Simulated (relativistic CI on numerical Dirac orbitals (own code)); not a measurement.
# Yb³⁷⁺: one ion under different settings

How much do the settings matter for Yb³⁷⁺? One ion, several inputs.

The numbers are computed with relativistic CI on numerical Dirac orbitals (own code) version 3 (Dirac-Coulomb-Breit CI, KLI orbitals optimised for each configuration, model QED (radiative potential, 1s self-energy scaled to tabulated hydrogen-like ionisation energies), numerical settings as typed), except any that are marked as measured or tabulated.

## (1) Starting point

```
ion            : Yb³⁷⁺ (Yb XXXVIII)
nuclear charge : 70
electrons      : 33
isotope        : A = 174
```

## (2) The usual input

Settings of the run:

```ini
atom Yb  Z=70  charge=37  electrons=33
nucleus A=174  rms_radius_fm=5.3108
hamiltonian dirac-coulomb  breit=on  qed=on  c_scale=1
orbitals kli  potential=per-configuration
slater_scale 1
correlation none
mixing on
grid step=0.0125 r_max=3.9
scf mixing=0.4 start=green max_iterations=150 tolerance=2e-08 node_fill=0.05
configurations
  [Ar] 3d10 4s2 4p3
end
```

Run with:

```sh
$ python run_levels.py task.json out
```

One command runs all members of the session, one after another, from task.json.

Main fields of the result record, rounded:

```text
{
  "status": "converged",
  "levels [i, E_cm, J2, conf, term, w_term, w_jj]": [
    [0, 0, 3, "4p3", "2P*", 0.4572, 0.995],
    [1, 521510.88, 3, "4p3", "4S*", 0.5403, 0.9947],
    [2, 566411.16, 5, "4p3", "2D*", 1, 1],
    [3, 621512.9, 1, "4p3", "2P*", 1, 1],
    [4, 1152375.7, 3, "4p3", "2P*", 0.5377, 0.9966]
  ],
  "total_energy [Ha]": -13230.577021,
  "n_levels_all": 5,
  "overlap": 9.98106e-12,
  "scf_iterations": [10],
  "orbital_energies [Ha]": {"1s": -2305.98, "2s": -440.35, "2p1/2": -422.899, "2p3/2": -384.425, "3s": -143.485, "3p1/2": -135.922, "3p3/2": -127.464, "3d3/2": -114.865, "3d5/2": -112.997, "4s": -67.1861, "4p1/2": -63.9858, "4p3/2": -61.3279},
  "configurations [conf, odd, states, E_av_Ha, breit_Ha, qed_Ha]": [
    ["4p3", 1, 20, -13251.35206, 13.79, 9.568]
  ],
  "scf_steps of the first configuration [iteration, E_Ha, residual, outer_eigenvalue_Ha]": [
    [1, -13086.68652, 6.76, -90.75],
    [2, -13201.53497, 3.77, -76.59],
    [3, -13251.05511, 0.216, -61.71],
    [4, -13251.26655, 0.151, -61.84],
    [5, -13251.35202, 0.00121, -61.33],
    [6, -13251.35207, 0.000299, -61.33],
    [7, -13251.35206, 1.81e-05, -61.33],
    [8, -13251.35206, 5.37e-07, -61.33],
    [9, -13251.35206, 3.92e-07, -61.33],
    [10, -13251.35206, 5.09e-10, -61.33]
  ]
}
```

It took 0.084 s on 1 thread, shared host.

## (3) Grid step 0.006

The settings differ from step 2 so:

```diff
@@ -7,3 +7,3 @@
 mixing on
-grid step=0.0125 r_max=3.9
+grid step=0.006 r_max=3.9
 scf mixing=0.4 start=green max_iterations=150 tolerance=2e-08 node_fill=0.05
```

Main fields:

```text
{
  "status": "converged",
  "levels [i, E_cm, J2, conf, term, w_term]": [
    [0, 0, 3, "4p3", "2P*", 0.4572],
    [1, 521510.89, 3, "4p3", "4S*", 0.5403],
    [2, 566411.16, 5, "4p3", "2D*", 1],
    [3, 621512.91, 1, "4p3", "2P*", 1],
    [4, 1152375.7, 3, "4p3", "2P*", 0.5377]
  ],
  "total_energy [Ha]": -13230.577173,
  "n_levels_all": 5,
  "overlap": 1.04784e-12,
  "scf_iterations": [10],
  "orbital_energies [Ha]": {"1s": -2305.98, "2s": -440.35, "2p1/2": -422.899, "2p3/2": -384.425, "3s": -143.485, "3p1/2": -135.922, "3p3/2": -127.464, "3d3/2": -114.865, "3d5/2": -112.997, "4s": -67.1861, "4p1/2": -63.9858, "4p3/2": -61.3279},
  "configurations [conf, odd, states, E_av_Ha, breit_Ha, qed_Ha]": [
    ["4p3", 1, 20, -13251.35222, 13.79, 9.568]
  ],
  "scf_steps of the first configuration [iteration, E_Ha, residual, outer_eigenvalue_Ha]": [
    [1, -13086.68667, 6.76, -90.75],
    [2, -13201.53513, 3.77, -76.59],
    [3, -13251.05527, 0.216, -61.71],
    [4, -13251.26671, 0.151, -61.84],
    [5, -13251.35218, 0.00121, -61.33],
    [6, -13251.35223, 0.000299, -61.33],
    [7, -13251.35222, 1.81e-05, -61.33],
    [8, -13251.35222, 5.28e-07, -61.33],
    [9, -13251.35222, 3.94e-07, -61.33],
    [10, -13251.35222, 4.27e-10, -61.33]
  ]
}
```

Run time: 0.17 s. Hardware: 1 thread, shared host.

## (4) Potential mixing 0.1

The settings differ from step 3 so:

```diff
@@ -7,4 +7,4 @@
 mixing on
-grid step=0.006 r_max=3.9
-scf mixing=0.4 start=green max_iterations=150 tolerance=2e-08 node_fill=0.05
+grid step=0.0125 r_max=3.9
+scf mixing=0.1 start=green max_iterations=150 tolerance=2e-08 node_fill=0.05
 configurations
```

Main fields:

```text
{
  "status": "converged",
  "levels [i, E_cm, J2, conf, term, w_term]": [
    [0, 0, 3, "4p3", "2P*", 0.4572],
    [1, 521510.88, 3, "4p3", "4S*", 0.5403],
    [2, 566411.16, 5, "4p3", "2D*", 1],
    [3, 621512.9, 1, "4p3", "2P*", 1],
    [4, 1152375.7, 3, "4p3", "2P*", 0.5377]
  ],
  "total_energy [Ha]": -13230.577021,
  "n_levels_all": 5,
  "overlap": 9.98093e-12,
  "scf_iterations": [11],
  "orbital_energies [Ha]": {"1s": -2305.98, "2s": -440.35, "2p1/2": -422.899, "2p3/2": -384.425, "3s": -143.485, "3p1/2": -135.922, "3p3/2": -127.464, "3d3/2": -114.865, "3d5/2": -112.997, "4s": -67.1861, "4p1/2": -63.9858, "4p3/2": -61.3279},
  "configurations [conf, odd, states, E_av_Ha, breit_Ha, qed_Ha]": [
    ["4p3", 1, 20, -13251.35206, 13.79, 9.568]
  ],
  "scf_steps of the first configuration [iteration, E_Ha, residual, outer_eigenvalue_Ha]": [
    [1, -13086.68652, 6.76, -90.75],
    [2, -13120.4648, 6.04, -87.03],
    [3, -13250.5321, 0.369, -61.83],
    [4, -13251.23442, 0.257, -63.08],
    [5, -13251.35194, 0.00618, -61.3],
    [6, -13251.35186, 0.00151, -61.33],
    [7, -13251.35207, 0.000123, -61.33],
    [8, -13251.35206, 8.64e-05, -61.33],
    [9, -13251.35206, 2.38e-06, -61.33],
    [10, -13251.35206, 2.13e-06, -61.33],
    [11, -13251.35206, 1.44e-09, -61.33]
  ]
}
```

Run time: 0.083 s. Hardware: 1 thread, shared host.

## (5) Speed-of-light factor 1.25

Settings of the run:

```ini
atom Yb  Z=70  charge=37  electrons=33
nucleus A=174  rms_radius_fm=5.3108
hamiltonian dirac-coulomb  breit=on  qed=on  c_scale=1.25
orbitals kli  potential=per-configuration
slater_scale 1
correlation none
mixing on
grid step=0.0125 r_max=3.9
scf mixing=0.4 start=green max_iterations=150 tolerance=2e-08 node_fill=0.05
configurations
  [Ar] 3d10 4s2 4p3
end
```

Main fields:

```text
{
  "status": "converged",
  "levels [i, E_cm, J2, conf, term, w_term]": [
    [0, 0, 3, "4p3", "2P*", 0.4255],
    [1, 296869.75, 3, "4p3", "4S*", 0.5139],
    [2, 340928.96, 5, "4p3", "2D*", 1],
    [3, 395647.85, 1, "4p3", "2P*", 1],
    [4, 699537.44, 3, "4p3", "2P*", 0.5605]
  ],
  "total_energy [Ha]": -12972.262807,
  "n_levels_all": 5,
  "overlap": 1.09093e-11,
  "scf_iterations": [10],
  "orbital_energies [Ha]": {"1s": -2242.45, "2s": -423.428, "2p1/2": -407.057, "2p3/2": -384.004, "3s": -139.255, "3p1/2": -132.073, "3p3/2": -127.02, "3d3/2": -114.602, "3d5/2": -113.411, "4s": -65.7601, "4p1/2": -62.7014, "4p3/2": -61.1059},
  "configurations [conf, odd, states, E_av_Ha, breit_Ha, qed_Ha]": [
    ["4p3", 1, 20, -12986.91009, 8.569, 7.632]
  ],
  "scf_steps of the first configuration [iteration, E_Ha, residual, outer_eigenvalue_Ha]": [
    [1, -12831.13752, 6.56, -89.88],
    [2, -12939.60314, 3.66, -76.07],
    [3, -12986.63462, 0.208, -61.48],
    [4, -12986.82999, 0.146, -61.6],
    [5, -12986.91007, 0.00123, -61.1],
    [6, -12986.9101, 0.000299, -61.11],
    [7, -12986.9101, 9.65e-06, -61.11],
    [8, -12986.91009, 3.2e-07, -61.11],
    [9, -12986.91009, 2.71e-07, -61.11],
    [10, -12986.91009, 1.19e-10, -61.11]
  ]
}
```

It took 0.082 s on 1 thread, shared host.

A changed speed of light describes a fictitious ion. The QED potentials keep the true α.

## (6) Potential mixing 1.3

Settings of the run:

```ini
atom Yb  Z=70  charge=37  electrons=33
nucleus A=174  rms_radius_fm=5.3108
hamiltonian dirac-coulomb  breit=on  qed=on  c_scale=1
orbitals kli  potential=per-configuration
slater_scale 1
correlation none
mixing on
grid step=0.0125 r_max=3.9
scf mixing=1.3 start=green max_iterations=94 tolerance=2e-08 node_fill=0.05
configurations
  [Ar] 3d10 4s2 4p3
end
```

Main fields:

```text
{
  "status": "converged",
  "levels [i, E_cm, J2, conf, term, w_term]": [
    [0, 0, 3, "4p3", "2P*", 0.4572],
    [1, 521510.88, 3, "4p3", "4S*", 0.5403],
    [2, 566411.16, 5, "4p3", "2D*", 1],
    [3, 621512.9, 1, "4p3", "2P*", 1],
    [4, 1152375.7, 3, "4p3", "2P*", 0.5377]
  ],
  "total_energy [Ha]": -13230.577021,
  "n_levels_all": 5,
  "overlap": 9.98129e-12,
  "scf_iterations": [9],
  "orbital_energies [Ha]": {"1s": -2305.98, "2s": -440.35, "2p1/2": -422.899, "2p3/2": -384.425, "3s": -143.485, "3p1/2": -135.922, "3p3/2": -127.464, "3d3/2": -114.865, "3d5/2": -112.997, "4s": -67.1861, "4p1/2": -63.9858, "4p3/2": -61.3279},
  "configurations [conf, odd, states, E_av_Ha, breit_Ha, qed_Ha]": [
    ["4p3", 1, 20, -13251.35206, 13.79, 9.568]
  ],
  "scf_steps of the first configuration [iteration, E_Ha, residual, outer_eigenvalue_Ha]": [
    [1, -13086.68652, 6.76, -90.75],
    [2, -13175.26909, 4.5, -51.83],
    [3, -13250.95981, 0.258, -61.53],
    [4, -13251.3443, 0.0424, -61.44],
    [5, -13251.35203, 0.000501, -61.33],
    [6, -13251.35206, 3.38e-05, -61.33],
    [7, -13251.35206, 3.12e-06, -61.33],
    [8, -13251.35206, 1.46e-07, -61.33],
    [9, -13251.35206, 8.24e-09, -61.33]
  ]
}
```

Run time: 0.08 s. Hardware: 1 thread, shared host.

The value lies outside the usual range, yet the result is unchanged in this case.

## (7) Tolerance 0.05

The settings differ from step 6 so:

```diff
@@ -8,3 +8,3 @@
 grid step=0.0125 r_max=3.9
-scf mixing=1.3 start=green max_iterations=94 tolerance=2e-08 node_fill=0.05
+scf mixing=0.4 start=green max_iterations=54 tolerance=0.05 node_fill=0.05
 configurations
```

Main fields:

```text
{
  "status": "converged",
  "levels [i, E_cm, J2, conf, term, w_term]": [
    [0, 0, 3, "4p3", "2P*", 0.4572],
    [1, 521518.33, 3, "4p3", "4S*", 0.5403],
    [2, 566417.37, 5, "4p3", "2D*", 1],
    [3, 621517.19, 1, "4p3", "2P*", 1],
    [4, 1152387.2, 3, "4p3", "2P*", 0.5377]
  ],
  "total_energy [Ha]": -13230.577517,
  "n_levels_all": 5,
  "overlap": 1.02651e-11,
  "scf_iterations": [5],
  "orbital_energies [Ha]": {"1s": -2305.92, "2s": -440.34, "2p1/2": -422.885, "2p3/2": -384.415, "3s": -143.476, "3p1/2": -135.912, "3p3/2": -127.455, "3d3/2": -114.859, "3d5/2": -112.991, "4s": -67.1841, "4p1/2": -63.9836, "4p3/2": -61.3262},
  "configurations [conf, odd, states, E_av_Ha, breit_Ha, qed_Ha]": [
    ["4p3", 1, 20, -13251.35202, 13.79, 9.568]
  ],
  "scf_steps of the first configuration [iteration, E_Ha, residual, outer_eigenvalue_Ha]": [
    [1, -13086.68652, 6.76, -90.75],
    [2, -13201.53497, 3.77, -76.59],
    [3, -13251.05511, 0.216, -61.71],
    [4, -13251.26655, 0.151, -61.84],
    [5, -13251.35202, 0.00121, -61.33]
  ]
}
```

It took 0.071 s on 1 thread, shared host.

A bad setting: its result is shown only for the comparison.

## (8) The runs side by side

| setting | total energy less usual (Ha) | largest shift of a level among the lowest eight of both runs, same label and place (cm⁻¹) | SCF iterations | time | lowest level | kind of change |
| --- | --- | --- | --- | --- | --- | --- |
| usual | 0 | 0 | 10 | 0.084 s | 4p3 [4p3/2] J=3/2° | - |
| grid step 0.006 | -0.000151 | 0.0130 | 10 | 0.17 s | 4p3 [4p3/2] J=3/2° | numerical |
| potential mixing 0.1 | 0 | 0 | 11 | 0.083 s | 4p3 [4p3/2] J=3/2° | numerical |
| speed-of-light factor 1.25 | 258 | 453000 | 10 | 0.082 s | 4p3 [4p3/2] J=3/2° | unphysical constant |
| potential mixing 1.3 | 0 | 0 | 9 | 0.08 s | 4p3 [4p3/2] J=3/2° | extreme, harmless here |
| tolerance 0.05 | -0.000496 | 11.5 | 5 | 0.071 s | 4p3 [4p3/2] J=3/2° | unsound |

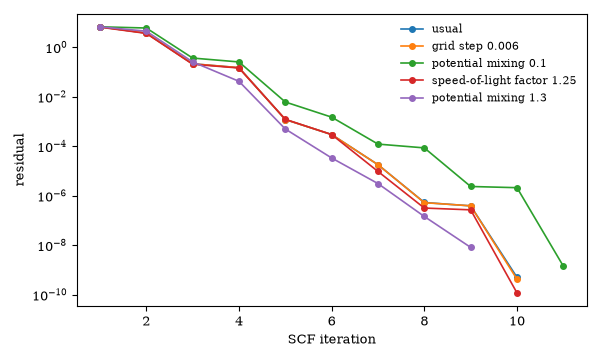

Residual of the first configuration's SCF.

## (9) Summary of results

```
                    quantity               value
lowest level, usual settings  4p3 [4p3/2] J=3/2°
                total energy      -13230.5770 Ha
            first excitation         521511 cm⁻¹
```

**Reading.** Among the runs whose levels can be followed, they move most under «speed-of-light factor 1.25» (unphysical constant), by up to 453000 cm⁻¹. No visible change in the result comes from «potential mixing 0.1» or «potential mixing 1.3». Only the listed configurations are in the model.
